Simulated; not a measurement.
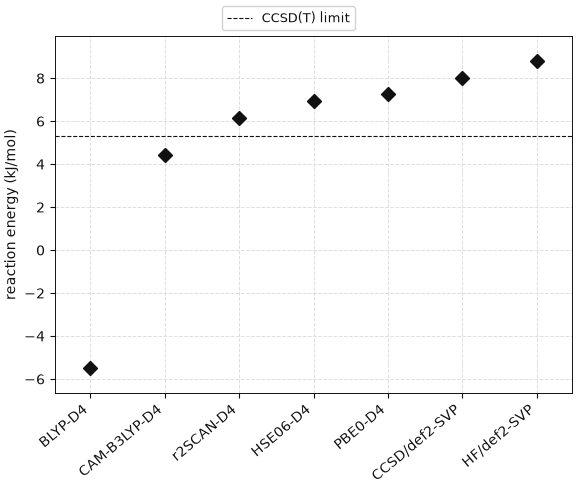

Electronic reaction energy of SiAsH₅O (O[SiH2][AsH2]) + GeH₄S₂ (S[S][GeH3]) → GeAsH₅S₂ ([GeH3][S]S[AsH2]) + SiH₄O (O[SiH3]) (SMILES in brackets) at several levels (functionals in def2-TZVPP unless a basis is named), isolated molecules at PBE0-D4 triple-zeta geometries, minima by their frequencies, no zero-point or thermal terms. The line is frozen-core CCSD(T) at the basis limit (MP2 extrapolated from triple and quadruple zeta, plus CCSD(T) less MP2 in a smaller set). The distance of CCSD/def2-SVP and HF/def2-SVP to the limit includes basis error.

**What range do the values span, the line included?**

From −5.5 kJ/mol (BLYP-D4) to 8.8 kJ/mol (HF/def2-SVP).

**Give the values.**

| level | kJ/mol | less CCSD(T) limit |
| --- | --- | --- |
| BLYP-D4 | −5.5 | −10.8 |
| CAM-B3LYP-D4 | 4.4 | −0.9 |
| r2SCAN-D4 | 6.2 | 0.9 |
| HSE06-D4 | 6.9 | 1.6 |
| PBE0-D4 | 7.3 | 1.9 |
| CCSD/def2-SVP | 8.0 | 2.7 |
| HF/def2-SVP | 8.8 | 3.5 |
| CCSD(T) limit | 5.3 | 0.0 |

Caveats: no scalar relativity up to krypton; outer-core shells are correlated without core-valence functions, which makes the correlated values less sure; one conformer of each flexible molecule.
